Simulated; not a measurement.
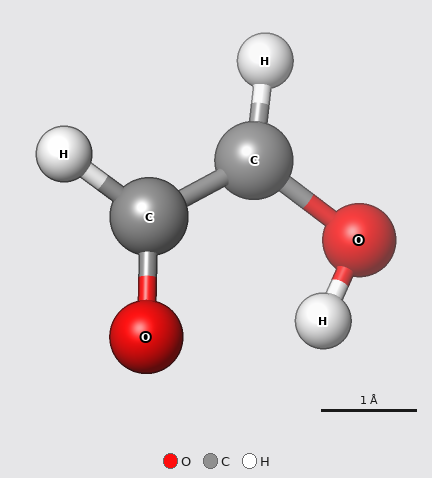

The starting structure (ball-and-stick view, seen at a tilt).

**Geometry relaxation, with input and output: C₂H₃O₂ (charge −1)**

The run: geometry relaxation of C₂H₃O₂, charge −1, SMILES O=C[CH-]O. Method and program: RHF/def2-SVPD.

## What the program printed
```
The last accepted step is kept in [file] (removed where the run ends without a failure and the disk answers)
Engine: dft, x86_64-unknown-linux-gnu
Functional definition: HF
  exchange = exact_x
  correlation = 0
1172 factors; integrals over basis functions are off by at most 2.5e-4 eV
mean field evaluation 1: about -6174.6941 eV, gradient 3.0e1 eV
mean field evaluation 2: about -6174.6945 eV, gradient 3.0e1 eV
mean field evaluation 4: about -6176.9396 eV, gradient 4.9e0 eV
mean field evaluation 8: about -6177.0092 eV, gradient 4.2e-4 eV
mean field -6177.00913458 eV, -227.0008987687 hartree, gradient 9.6e-6 eV, S^2 0.000000; 0 other end points of the search recorded, 0 dependent functions left out
the calculation of the forces begins
reference -6177.00913458 eV, -227.0008987687 hartree; 16, 16 occupied and 94, 94 virtual orbitals, 1172 factors
relax step   1: F+E_penalty+E_count = -6177.00913458 eV  Δ(F+E_penalty+E_count) = +0.000e0 eV  max|allowed force component| = 1.692e0 eV/Å  Δτ_max = 0.0000 Å  (32 SCF iters, accepted)
these checks for a lower state are left out or cut short: starts, cluster_reference, orbital_swaps, neighbouring_geometries, increment
1172 factors; integrals over basis functions are off by at most 2.5e-4 eV
mean field evaluation 16: about -6177.1377 eV, gradient 1.5e-5 eV
mean field -6177.13770010 eV, -227.0056234645 hartree, gradient 1.5e-5 eV, S^2 0.000000; 0 other end points of the search recorded, 0 dependent functions left out
the calculation of the forces begins
reference -6177.13770010 eV, -227.0056234645 hartree; 16, 16 occupied and 94, 94 virtual orbitals, 1172 factors
relax step   2: F+E_penalty+E_count = -6177.13770010 eV  Δ(F+E_penalty+E_count) = -1.286e-1 eV  max|allowed force component| = 6.364e-1 eV/Å  Δτ_max = 0.0365 Å  (31 SCF iters, accepted)
these checks for a lower state are left out or cut short: starts, cluster_reference, orbital_swaps, neighbouring_geometries, increment
1172 factors; integrals over basis functions are off by at most 2.6e-4 eV
mean field -6177.16019996 eV, -227.0064503189 hartree, gradient 2.2e-5 eV, S^2 0.000000; 0 other end points of the search recorded, 0 dependent functions left out
the calculation of the forces begins
reference -6177.16019996 eV, -227.0064503189 hartree; 16, 16 occupied and 94, 94 virtual orbitals, 1172 factors
relax step   3: F+E_penalty+E_count = -6177.16019996 eV  Δ(F+E_penalty+E_count) = -2.250e-2 eV  max|allowed force component| = 2.058e-1 eV/Å  Δτ_max = 0.0459 Å  (26 SCF iters, accepted)
these checks for a lower state are left out or cut short: starts, cluster_reference, orbital_swaps, neighbouring_geometries, increment
1172 factors; integrals over basis functions are off by at most 2.7e-4 eV
mean field -6177.16404847 eV, -227.0065917491 hartree, gradient 1.4e-5 eV, S^2 0.000000; 0 other end points of the search recorded, 0 dependent functions left out
the calculation of the forces begins
reference -6177.16404847 eV, -227.0065917491 hartree; 16, 16 occupied and 94, 94 virtual orbitals, 1172 factors
relax step   4: F+E_penalty+E_count = -6177.16404847 eV  Δ(F+E_penalty+E_count) = -3.849e-3 eV  max|allowed force component| = 3.105e-1 eV/Å  Δτ_max = 0.0428 Å  (26 SCF iters, accepted)
these checks for a lower state are left out or cut short: starts, cluster_reference, orbital_swaps, neighbouring_geometries, increment
1172 factors; integrals over basis functions are off by at most 2.7e-4 eV
mean field evaluation 32: about -6177.1671 eV, gradient 1.9e-5 eV
mean field -6177.16710497 eV, -227.0067040734 hartree, gradient 1.9e-5 eV, S^2 0.000000; 0 other end points of the search recorded, 0 dependent functions left out
the calculation of the forces begins
reference -6177.16710497 eV, -227.0067040734 hartree; 16, 16 occupied and 94, 94 virtual orbitals, 1172 factors
relax step   5: F+E_penalty+E_count = -6177.16710497 eV  Δ(F+E_penalty+E_count) = -3.057e-3 eV  max|allowed force component| = 1.087e-1 eV/Å  Δτ_max = 0.0286 Å  (25 SCF iters, accepted)
these checks for a lower state are left out or cut short: starts, cluster_reference, orbital_swaps, neighbouring_geometries, increment
1172 factors; integrals over basis functions are off by at most 2.7e-4 eV
mean field -6177.16816743 eV, -227.0067431182 hartree, gradient 2.2e-5 eV, S^2 0.000000; 0 other end points of the search recorded, 0 dependent functions left out
the calculation of the forces begins
reference -6177.16816743 eV, -227.0067431182 hartree; 16, 16 occupied and 94, 94 virtual orbitals, 1172 factors
relax step   6: F+E_penalty+E_count = -6177.16816743 eV  Δ(F+E_penalty+E_count) = -1.062e-3 eV  max|allowed force component| = 8.800e-2 eV/Å  Δτ_max = 0.0075 Å  (25 SCF iters, accepted)
these checks for a lower state are left out or cut short: starts, cluster_reference, orbital_swaps, neighbouring_geometries, increment
1172 factors; integrals over basis functions are off by at most 2.7e-4 eV
mean field -6177.16835986 eV, -227.0067501897 hartree, gradient 1.3e-5 eV, S^2 0.000000; 0 other end points of the search recorded, 0 dependent functions left out
the calculation of the forces begins
reference -6177.16835986 eV, -227.0067501897 hartree; 16, 16 occupied and 94, 94 virtual orbitals, 1172 factors
relax step   7: F+E_penalty+E_count = -6177.16835986 eV  Δ(F+E_penalty+E_count) = -1.924e-4 eV  max|allowed force component| = 2.137e-2 eV/Å  Δτ_max = 0.0030 Å  (26 SCF iters, accepted)
these checks for a lower state are left out or cut short: starts, cluster_reference, orbital_swaps, neighbouring_geometries, increment
1172 factors; integrals over basis functions are off by at most 2.7e-4 eV
mean field -6177.16836851 eV, -227.0067505078 hartree, gradient 1.4e-5 eV, S^2 0.000000; 0 other end points of the search recorded, 0 dependent functions left out
the calculation of the forces begins
reference -6177.16836851 eV, -227.0067505078 hartree; 16, 16 occupied and 94, 94 virtual orbitals, 1172 factors
relax step   8: F+E_penalty+E_count = -6177.16836851 eV  Δ(F+E_penalty+E_count) = -8.657e-6 eV  max|allowed force component| = 1.254e-2 eV/Å  Δτ_max = 0.0007 Å  (26 SCF iters, accepted)
these checks for a lower state are left out or cut short: starts, cluster_reference, orbital_swaps, neighbouring_geometries, increment
1172 factors; integrals over basis functions are off by at most 2.7e-4 eV
mean field -6177.16837223 eV, -227.0067506445 hartree, gradient 1.4e-5 eV, S^2 0.000000; 0 other end points of the search recorded, 0 dependent functions left out
the calculation of the forces begins
reference -6177.16837223 eV, -227.0067506445 hartree; 16, 16 occupied and 94, 94 virtual orbitals, 1172 factors
relax step   9: F+E_penalty+E_count = -6177.16837223 eV  Δ(F+E_penalty+E_count) = -3.719e-6 eV  max|allowed force component| = 1.710e-3 eV/Å  Δτ_max = 0.0003 Å  (25 SCF iters, accepted)
1172 factors; integrals over basis functions are off by at most 2.7e-4 eV
mean field evaluation 64: about -6177.1684 eV, gradient 2.5e-5 eV
```

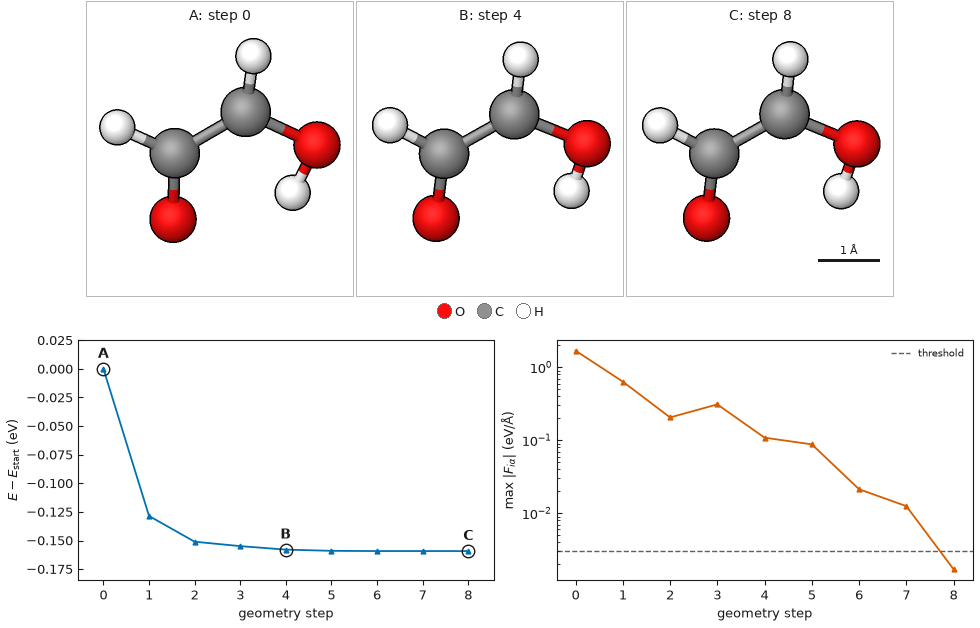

Frames of the relaxation (ball-and-stick view, seen at a tilt) above the curves, on which the letters mark them (the first geometry is step 0 here and step 1 in the log).

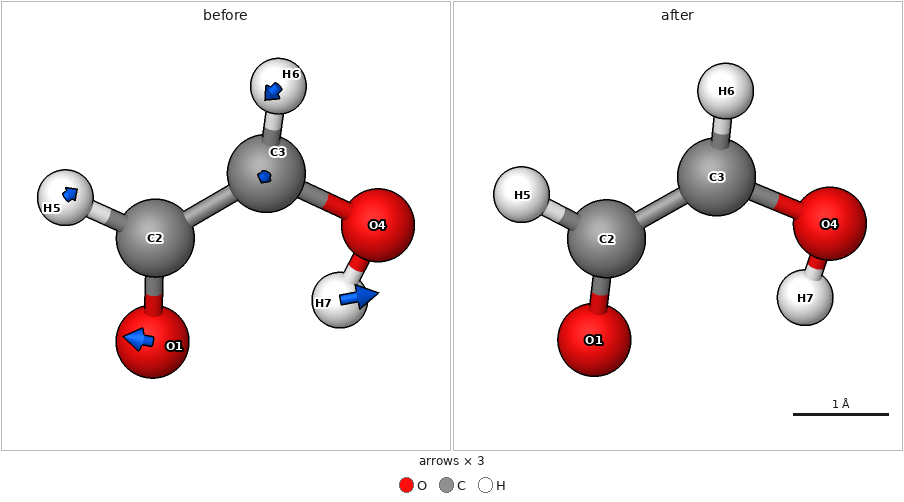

Before (left) and after (right) the relaxation, at one scale (ball-and-stick view, seen at a tilt). The blue arrows give the displacements, magnified 3 times. After 8 geometry steps the energy has fallen by 0.159 eV. The largest force component goes from 1.7 to 0.0017 eV/Å. H7 moves most after the best rigid fit: 0.14 Å. By element the largest moves are H 0.14 Å, O 0.11 Å, C 0.05 Å. Distances before and after: O4–H7 0.995 → 0.948 Å, O1–C2 1.306 → 1.272 Å, C2–C3 1.377 → 1.350 Å, C2–H5 1.126 → 1.105 Å. Among the angles that change: C3–O4–H7 98.7° → 104.1°, O1–C2–C3 122.4° → 125.9°, C2–C3–O4 116.2° → 119.8°. (Atoms are counted from 1 in the order of the input.)

```
mean field -6177.16837223 eV, -227.0067506445 hartree, gradient 1.4e-5 eV, S^2 0.000000; 1 other end points of the search recorded, 0 dependent functions left out
the calculation of the forces begins
reference -6177.16837223 eV, -227.0067506445 hartree; 16, 16 occupied and 94, 94 virtual orbitals, 1172 factors
Total energy: -6177.16837223 eV, -227.0067506445 hartree
Atom 0 at    -1.139551    -0.757598     0.994715 Å, force    -0.000073     0.000080     0.000487 eV/Å
Atom 1 at    -0.058839    -0.104549     0.840859 Å, force     0.000587     0.000220    -0.001710 eV/Å
Atom 2 at     0.460606     0.300939    -0.337876 Å, force     0.000313     0.000099     0.000757 eV/Å
Atom 3 at    -0.205145     0.004941    -1.524962 Å, force     0.000503     0.000209    -0.000096 eV/Å
Atom 4 at     0.537714     0.175270     1.728349 Å, force    -0.000268    -0.000158     0.000298 eV/Å
Atom 5 at     1.378905     0.854647    -0.455692 Å, force    -0.000585    -0.000205     0.000055 eV/Å
Atom 6 at    -0.973679    -0.473649    -1.245393 Å, force    -0.000477    -0.000245     0.000209 eV/Å
Dipole moment:     0.332487     0.218262    -0.257320 e Å
```

## Trajectory as extended XYZ (Å, eV, eV/Å), 9 frames, from step=1 to step=9
```
7
Properties=species:S:1:pos:R:3:forces:R:3 step=1 energy=-6177.00914
O    -1.1736   -0.7686    0.8875    1.5712   0.9179   0.1166
C    -0.0527   -0.1005    0.8325   -0.3364  -0.1236  -0.8635
C     0.4954    0.3227   -0.3578   -0.4839  -0.3430   0.7001
O    -0.2223   -0.0054   -1.5256   -1.0813  -0.7803   1.6919
H     0.5106    0.1553    1.7738   -0.4762  -0.2242  -0.7037
H     1.4248    0.8869   -0.5069   -0.5923  -0.3673   0.1678
H    -0.9823   -0.4904   -1.1037    1.3989   0.9205  -1.1092
7
Properties=species:S:1:pos:R:3:forces:R:3 step=2 energy=-6177.13770
O    -1.1490   -0.7564    0.9050    0.4363   0.2502   0.1886
C    -0.0493   -0.0972    0.8269   -0.3151  -0.1892  -0.1612
C     0.4822    0.3143   -0.3460   -0.0465  -0.0145  -0.0942
O    -0.2218   -0.0064   -1.5108   -0.3330  -0.2493   0.6364
H     0.5104    0.1576    1.7464   -0.0729  -0.0288  -0.1272
H     1.4003    0.8699   -0.4857   -0.1179  -0.0726   0.0434
H    -0.9728   -0.4817   -1.1358    0.4491   0.3042  -0.4858
7
Properties=species:S:1:pos:R:3:forces:R:3 step=3 energy=-6177.16020
O    -1.1417   -0.7525    0.9417    0.0409  -0.0206   0.1158
C    -0.0501   -0.1023    0.8310   -0.2058  -0.0349  -0.0241
C     0.4723    0.3079   -0.3423    0.0620   0.0207  -0.0820
O    -0.2168   -0.0017   -1.5113    0.1143   0.0616   0.0402
H     0.5171    0.1635    1.7367    0.0832   0.0207   0.0375
H     1.3871    0.8618   -0.4745    0.0399   0.0182   0.0137
H    -0.9679   -0.4767   -1.1812   -0.1344  -0.0656  -0.1012
7
Properties=species:S:1:pos:R:3:forces:R:3 step=4 energy=-6177.16405
O    -1.1355   -0.7591    0.9748   -0.1293   0.0595   0.0519
C    -0.0623   -0.0897    0.8380    0.0904  -0.3105  -0.0031
C     0.4637    0.3055   -0.3392   -0.0054   0.0882  -0.0138
O    -0.2061   -0.0027   -1.5181    0.0324   0.0452  -0.0806
H     0.5324    0.1631    1.7311    0.0203   0.1293   0.0497
H     1.3813    0.8560   -0.4633    0.0483   0.0409   0.0010
H    -0.9734   -0.4730   -1.2234   -0.0566  -0.0524  -0.0051
7
Properties=species:S:1:pos:R:3:forces:R:3 step=5 energy=-6177.16711
O    -1.1408   -0.7589    1.0021   -0.0191  -0.0120   0.0174
C    -0.0611   -0.1061    0.8450    0.0276   0.0192  -0.0629
C     0.4569    0.2985   -0.3346    0.1067   0.0718  -0.1027
O    -0.2001    0.0081   -1.5284   -0.1087  -0.0728   0.1078
H     0.5408    0.1770    1.7282   -0.0228  -0.0132   0.0104
H     1.3741    0.8522   -0.4605    0.0210   0.0054   0.0852
H    -0.9698   -0.4708   -1.2517   -0.0048   0.0017  -0.0551
7
Properties=species:S:1:pos:R:3:forces:R:3 step=6 energy=-6177.16817
O    -1.1403   -0.7587    0.9954    0.0067   0.0070  -0.0096
C    -0.0602   -0.1054    0.8404    0.0537   0.0279   0.0328
C     0.4616    0.3013   -0.3366   -0.0880  -0.0471  -0.0395
O    -0.2050    0.0053   -1.5238    0.0242   0.0143  -0.0292
H     0.5387    0.1767    1.7258   -0.0176  -0.0144   0.0240
H     1.3792    0.8543   -0.4553    0.0230   0.0146   0.0076
H    -0.9738   -0.4735   -1.2459   -0.0021  -0.0024   0.0139
7
Properties=species:S:1:pos:R:3:forces:R:3 step=7 energy=-6177.16836
O    -1.1396   -0.7577    0.9942   -0.0080  -0.0033   0.0039
C    -0.0592   -0.1045    0.8409    0.0180   0.0060   0.0021
C     0.4609    0.3012   -0.3374   -0.0173  -0.0076  -0.0214
O    -0.2051    0.0049   -1.5247    0.0057   0.0029   0.0059
H     0.5378    0.1752    1.7282   -0.0049  -0.0018   0.0036
H     1.3789    0.8546   -0.4562    0.0077   0.0045   0.0057
H    -0.9736   -0.4737   -1.2449   -0.0012  -0.0008   0.0002
7
Properties=species:S:1:pos:R:3:forces:R:3 step=8 energy=-6177.16837
O    -1.1397   -0.7576    0.9947    0.0000   0.0000  -0.0010
C    -0.0589   -0.1046    0.8408    0.0021   0.0017  -0.0040
C     0.4605    0.3009   -0.3380    0.0105   0.0049   0.0125
O    -0.2051    0.0050   -1.5248   -0.0082  -0.0040  -0.0091
H     0.5377    0.1752    1.7281    0.0009   0.0004   0.0031
H     1.3790    0.8547   -0.4557   -0.0068  -0.0040   0.0006
H    -0.9736   -0.4736   -1.2451    0.0015   0.0012  -0.0021
7
Properties=species:S:1:pos:R:3:forces:R:3 step=9 energy=-6177.16837
O    -1.1396   -0.7576    0.9947   -0.0001   0.0001   0.0005
C    -0.0588   -0.1045    0.8409    0.0006   0.0002  -0.0017
C     0.4606    0.3009   -0.3379    0.0003   0.0001   0.0008
O    -0.2051    0.0049   -1.5250    0.0005   0.0002  -0.0001
H     0.5377    0.1753    1.7283   -0.0003  -0.0002   0.0003
H     1.3789    0.8546   -0.4557   -0.0006  -0.0002   0.0001
H    -0.9737   -0.4736   -1.2454   -0.0005  -0.0002   0.0002
```

The run was set up as follows.

## Input file
```yaml
crystal:
  periodic: [false, false, false]
  atoms:
    - { symbol: O, position_ang: [-1.173608, -0.76857, 0.887544] }
    - { symbol: C, position_ang: [-0.052691, -0.100508, 0.832487] }
    - { symbol: C, position_ang: [0.495419, 0.322715, -0.357786] }
    - { symbol: O, position_ang: [-0.222273, -0.005393, -1.525561] }
    - { symbol: H, position_ang: [0.510633, 0.155281, 1.773848] }
    - { symbol: H, position_ang: [1.424832, 0.886871, -0.506851] }
    - { symbol: H, position_ang: [-0.982302, -0.490395, -1.103681] }
total_charge: -1
basis:
  gaussian: { orbitals: def2-SVPD }
hamiltonian:
  xc: hf
output:
  forces: true
relax:
  f_tol: 0.003
  max_steps: 120
```

Run as:
```bash
dft run input.yaml --threads 1 --pin off --max-ram 2560MiB --backend cpu --events-out ev --progress --plain --runs-dir out
```

## Results in brief

```tsv
quantity	value
outcome	converged
total energy	−6177.1684 eV
mean-field energy	−6177.1684 eV
largest force (length of the vector) at the end	0.002 eV/Å
hardware	1 thread of Intel Xeon (Granite Rapids), 176 GiB of memory available, shared host
wall time	13 s
peak memory	0.21 GiB
```
